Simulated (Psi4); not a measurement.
# CH3F3Si (methyltrifluorosilane) at HF/6-31G(d) (spherical functions)

Aim: the vertical ionisation energy of CH3F3Si (methyltrifluorosilane) at HF/6-31G* (spherical functions), from 2 runs. 

The results are computed with Psi4 1.11.

## Step 1: The molecule

CH3F3Si: 8 atoms, total charge 0, spin state singlet. As SMILES, `C[Si](F)(F)F`. Geometry: relaxed at PBE0-D4/def2-TZVP.

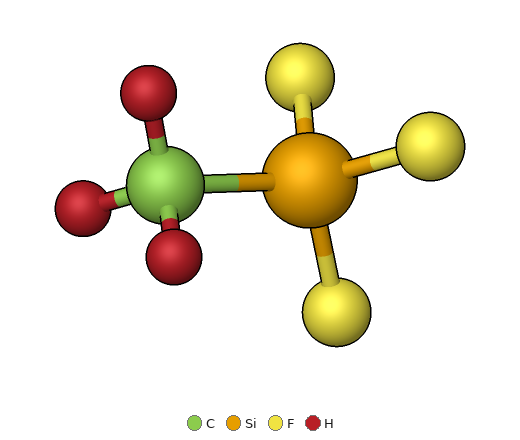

Viewed from a chosen angle; carbon green, silicon amber, fluorine yellow, hydrogen red.

## Step 2: A single-point energy at HF/6-31G(d) (spherical functions)

input.dat reads:

```
memory 1600 mb

molecule {
  C     -0.805300    -0.182700     0.524000
  Si     0.702800     0.141500    -0.456400
  F      1.973400    -0.547200     0.179200
  F      0.569400    -0.403000    -1.932400
  F      1.014000     1.686000    -0.557800
  H     -1.002200    -1.255200     0.579500
  H     -0.690300     0.199900     1.540100
  H     -1.669800     0.303700     0.067900
  symmetry c1
  no_reorient
  no_com
}

set {
  basis         6-31G*
  puream        true
  e_convergence 1e-09
  d_convergence 1e-08
  scf_type      pk
}

E = energy("scf")
```

Command:

```
psi4 input.dat output.dat -n 1
```

output.dat:

```text
Psi4 1.11 release

   => Loading Basis Set <=

    Name: 6-31G*
    Role: ORBITAL
    Keyword: BASIS

         ---------------------------------------------------------
                                   SCF
                              RHF Reference
                        1 Threads,   1525 MiB Core
         ---------------------------------------------------------

  ==> Geometry <==

    Molecular point group: c1
    Full point group: C1

    Geometry (in Angstrom), charge = 0, multiplicity = 1:

       Center              X                  Y                   Z               Mass
    ------------   -----------------  -----------------  -----------------  -----------------
         C           -0.805300000000    -0.182700000000     0.524000000000    12.000000000000
         SI           0.702800000000     0.141500000000    -0.456400000000    27.976926534650
         F            1.973400000000    -0.547200000000     0.179200000000    18.998403162730
         F            0.569400000000    -0.403000000000    -1.932400000000    18.998403162730
         F            1.014000000000     1.686000000000    -0.557800000000    18.998403162730
         H           -1.002200000000    -1.255200000000     0.579500000000     1.007825032230
         H           -0.690300000000     0.199900000000     1.540100000000     1.007825032230
         H           -1.669800000000     0.303700000000     0.067900000000     1.007825032230

  Running in c1 symmetry.

  Rotational constants: A =      0.13409  B =      0.07751  C =      0.07750 [cm^-1]
  Rotational constants: A =   4019.86504  B =   2323.56248  C =   2323.52153 [MHz]
  Nuclear repulsion =  263.834403530790382

  Charge       = 0
  Multiplicity = 1
  Electrons    = 50
  Nalpha       = 25
  Nbeta        = 25

  ==> Algorithm <==

  SCF Algorithm Type is PK.
  DIIS enabled.
  MOM disabled.
  Fractional occupation disabled.
  Guess Type is SAD.
  Energy threshold   = 1.00e-09
  Density threshold  = 1.00e-08
  Integral threshold = 1.00e-12

  ==> Primary Basis <==

  Basis Set: 6-31G*
    Blend: 6-31G*
    Number of shells: 38
    Number of basis functions: 80
    Number of Cartesian functions: 85
    Spherical Harmonics?: true
    Max angular momentum: 2

  ==> Integral Setup <==

  Using in-core PK algorithm.
   Calculation information:
      Number of atoms:                   8
      Number of AO shells:              38
      Number of primitives:             99
      Number of atomic orbitals:        85
      Number of basis functions:        80

      Integral cutoff                 1.00e-12
      Number of threads:                 1

  Performing in-core PK
  Using 10500840 doubles for integral storage.
  We computed 247872 shell quartets total.
  Whereas there are 274911 unique shell quartets.

  ==> DiskJK: Disk-Based J/K Matrices <==

    J tasked:                  Yes
    K tasked:                  Yes
    wK tasked:                  No
    Memory [MiB]:             1144
    Schwarz Cutoff:          1E-12

  Minimum eigenvalue in the overlap matrix is 2.0616868412E-02.
  Reciprocal condition number of the overlap matrix is 4.3586956384E-03.
    Using symmetric orthogonalization.

  ==> Pre-Iterations <==

  SCF Guess: Superposition of Atomic Densities via on-the-fly atomic UHF (no occupation information).

   -------------------------
    Irrep   Nso     Nmo
   -------------------------
     A         80      80
   -------------------------
    Total      80      80
   -------------------------

  ==> Iterations <==

                        Total Energy        Delta E     RMS |[F,P]|

   @RHF iter SAD:  -625.93937871193145   -6.25939e+02   0.00000e+00
   @RHF iter   1:  -626.95935342826351   -1.01997e+00   6.39497e-03 ADIIS/DIIS
   @RHF iter   2:  -627.04301306128548   -8.36596e-02   3.45561e-03 ADIIS/DIIS
   @RHF iter   3:  -627.06712905275924   -2.41160e-02   4.13060e-04 ADIIS/DIIS
   @RHF iter   4:  -627.06793489265726   -8.05840e-04   1.22017e-04 ADIIS/DIIS
   @RHF iter   5:  -627.06801179617855   -7.69035e-05   2.73884e-05 DIIS
   @RHF iter   6:  -627.06801611399317   -4.31781e-06   3.23794e-06 DIIS
   @RHF iter   7:  -627.06801619994758   -8.59544e-08   5.03342e-07 DIIS
   @RHF iter   8:  -627.06801620181375   -1.86617e-09   1.11792e-07 DIIS
   @RHF iter   9:  -627.06801620190868   -9.49285e-11   2.18381e-08 DIIS
   @RHF iter  10:  -627.06801620191209   -3.41061e-12   4.40330e-09 DIIS
  Energy and wave function converged.

  ==> Post-Iterations <==

    Orbital Energies [Eh]
    ---------------------

    Doubly Occupied:

       1A    -68.888002     2A    -26.306453     3A    -26.306443
       4A    -26.306423     5A    -11.234540     6A     -6.232294
       7A     -4.340933     8A     -4.340932     9A     -4.338328
      10A     -1.626687    11A     -1.597477    12A     -1.597450
      13A     -0.985645    14A     -0.808014    15A     -0.736335
      16A     -0.736324    17A     -0.708849    18A     -0.683992
      19A     -0.683988    20A     -0.658175    21A     -0.658161
      22A     -0.640453    23A     -0.584178    24A     -0.584141
      25A     -0.518977

    Virtual:

      26A      0.186210    27A      0.221167    28A      0.221173
      29A      0.241059    30A      0.277528    31A      0.277538
      32A      0.369489    33A      0.437807    34A      0.508007
      35A      0.508029    36A      0.521233    37A      0.733139
      38A      0.740660    39A      0.740668    40A      0.931118
      41A      0.931152    42A      1.124442    43A      1.124482
      44A      1.158157    45A      1.211683    46A      1.211723
      47A      1.247796    48A      1.395894    49A      1.522408
      50A      1.522415    51A      1.569819    52A      1.569829
      53A      1.586426    54A      1.589563    55A      1.718254
      56A      1.718261    57A      1.774084    58A      1.939258
      59A      1.939269    60A      2.050716    61A      2.050722
      62A      2.064535    63A      2.099524    64A      2.099528
      65A      2.110867    66A      2.116219    67A      2.116228
      68A      2.127517    69A      2.206220    70A      2.280133
      71A      2.280139    72A      2.475440    73A      2.477647
      74A      2.477681    75A      2.535574    76A      2.657842
      77A      2.657848    78A      3.219591    79A      3.395617
      80A      3.395696

    Final Occupation by Irrep:
              A
    DOCC [    25 ]
    NA   [    25 ]
    NB   [    25 ]

  @RHF Final Energy:  -627.06801620191209

   => Energetics <=

    Nuclear Repulsion Energy =            263.8344035307903823
    One-Electron Energy =               -1397.5984471523838693
    Two-Electron Energy =                 506.6960274196812861
    Total Energy =                       -627.0680162019120871

Computation Completed

Properties will be evaluated at   0.000000,   0.000000,   0.000000 [a0]

Properties computed using the SCF density matrix

 Multipole Moments:

 ------------------------------------------------------------------------------------
     Multipole            Electronic (a.u.)      Nuclear  (a.u.)        Total (a.u.)
 ------------------------------------------------------------------------------------

 L = 1.  Multiply by 2.5417464519 to convert [e a0] to [Debye]
 Dipole X            :        -64.4023535           63.6011894           -0.8011641
 Dipole Y            :        -12.9379591           12.7658559           -0.1721032
 Dipole Z            :         41.8250081          -41.3039329            0.5210752
 Magnitude           :                                                    0.9710833

 ------------------------------------------------------------------------------------

	total time  =          1 seconds =       0.02 minutes

    Psi4 run time: 0:00:01.20
```

Run time: 1.9 s. Hardware: 1 thread of Intel Xeon 6975P-C (Granite Rapids), shared host; peak memory 0.27 GiB.

## Step 3: The doublet cation

ch3f3si.py reads:

```python
import psi4

psi4.set_memory(1600000000)
psi4.set_num_threads(1)
psi4.core.set_output_file('output.dat', False)

geom = psi4.geometry("""
1 2
C     -0.805300    -0.182700     0.524000
Si     0.702800     0.141500    -0.456400
F      1.973400    -0.547200     0.179200
F      0.569400    -0.403000    -1.932400
F      1.014000     1.686000    -0.557800
H     -1.002200    -1.255200     0.579500
H     -0.690300     0.199900     1.540100
H     -1.669800     0.303700     0.067900
units angstrom
symmetry c1
no_reorient
no_com
""")

options = {'basis': '6-31G*', 'reference': 'uhf', 'puream': True, 'e_convergence': 1e-09, 'd_convergence': 1e-08, 'scf_type': 'pk', 'maxiter': 200}
psi4.set_options(options)

energy_value, wavefunction = psi4.energy("hf", return_wfn=True)
psi4.oeprop(wavefunction, "MULLIKEN_CHARGES", "WIBERG_LOWDIN_INDICES", "LOWDIN_CHARGES", title="HF")
print('E =', round(energy_value, 9))
```

Command:

```
python ch3f3si.py
```

output.dat:

```text
[...]
  Running in c1 symmetry.
[...]
  Nuclear repulsion =  263.834403530790382
[...]
  Multiplicity = 2
[...]
  Nalpha       = 25
  Nbeta        = 24
[...]
    Number of basis functions: 80
[...]
   @UHF iter   1:  -626.48185706520087   -5.42478e-01   6.31828e-03 DIIS/ADIIS
[...]
   @UHF iter  14:  -626.60489553814261   -1.93268e-12   5.14219e-09 DIIS
[...]
   @S^2 Observed:                7.570141906E-01
[...]
    Orbital Energies [Eh]
    ---------------------
    Alpha Occupied:
       1A    -69.200589     2A    -26.545838     3A    -26.545826
       4A    -26.545822     5A    -11.593791     6A     -6.540125
       7A     -4.653135     8A     -4.646228     9A     -4.646227
      10A     -1.860420    11A     -1.830140    12A     -1.830120
      13A     -1.358422    14A     -1.057068    15A     -0.970841
      16A     -0.970836    17A     -0.967290    18A     -0.922602
      19A     -0.922588    20A     -0.906801    21A     -0.906792
      22A     -0.879239    23A     -0.878676    24A     -0.878669
      25A     -0.866557
    Alpha Virtual:
[...]
  @UHF Final Energy:  -626.60489553814261
   => Energetics <=
    Nuclear Repulsion Energy =            263.8344035307903823
    One-Electron Energy =               -1384.2799681917440466
    Two-Electron Energy =                 493.8406691228109366
    Total Energy =                       -626.6048955381426140
  UHF NO Occupations:
  HONO-2 :   23  A 1.9989595
  HONO-1 :   24  A 1.9982928
[...]
 Multipole Moments:
 ------------------------------------------------------------------------------------
     Multipole            Electronic (a.u.)      Nuclear  (a.u.)        Total (a.u.)
 ------------------------------------------------------------------------------------
 L = 1.  Multiply by 2.5417464519 to convert [e a0] to [Debye]
 Dipole X            :        -64.9155996           63.6011894           -1.3144103
 Dipole Y            :        -13.0664518           12.7658559           -0.3005959
 Dipole Z            :         42.1596065          -41.3039329            0.8556736
 Magnitude           :                                                    1.5969375
[...]
  Mulliken Charges: (a.u.)
   Center  Symbol    Alpha    Beta     Spin     Total
       1     C     3.69145  3.04944  0.64201 -0.74089
       2    SI     6.17569  5.94661  0.22908  1.87770
       3     F     4.73685  4.68753  0.04932 -0.42438
       4     F     4.73687  4.68752  0.04935 -0.42439
       5     F     4.73685  4.68753  0.04932 -0.42438
       6     H     0.30742  0.31381 -0.00639  0.37878
       7     H     0.30745  0.31377 -0.00633  0.37878
       8     H     0.30742  0.31379 -0.00637  0.37878
   Total alpha = 25.00000, Total beta = 24.00000, Total charge =  1.00000
[...]
```

On the terminal:

```text
E = -626.604895538
```

Run time: 2.1 s. Hardware: 1 thread of Intel Xeon 6975P-C (Granite Rapids), shared host; peak memory 0.27 GiB.

## Step 4: Outcome

Level: HF/6-31G* (spherical functions).

| quantity | value |
| --- | --- |
| singlet CH3F3Si: total energy | -627.06802 Eh |
| singlet CH3F3Si: dipole moment | 2.47 D |
| singlet CH3F3Si: HOMO energy | -14.12 eV |
| singlet CH3F3Si: LUMO energy | 5.07 eV |
| singlet CH3F3Si: HOMO–LUMO gap | 19.19 eV |
| doublet cation: total energy | -626.60490 Eh |
| doublet cation: HOMO energy (highest over α and β) | -23.49 eV |
| doublet cation: LUMO energy (lowest over α and β) | -11.16 eV |
| doublet cation: ⟨S²⟩ | 0.757 |
| vertical ionisation energy (to the doublet cation) | 12.602 eV |

Removing an electron at fixed nuclei costs 12.60 eV (1216 kJ/mol). −ε(HOMO) before ionisation, 14.12 eV, is 1.52 eV above this ionisation energy. Mulliken charges (doublet cation) run from -0.74 on C1 to +1.88 on Si2.
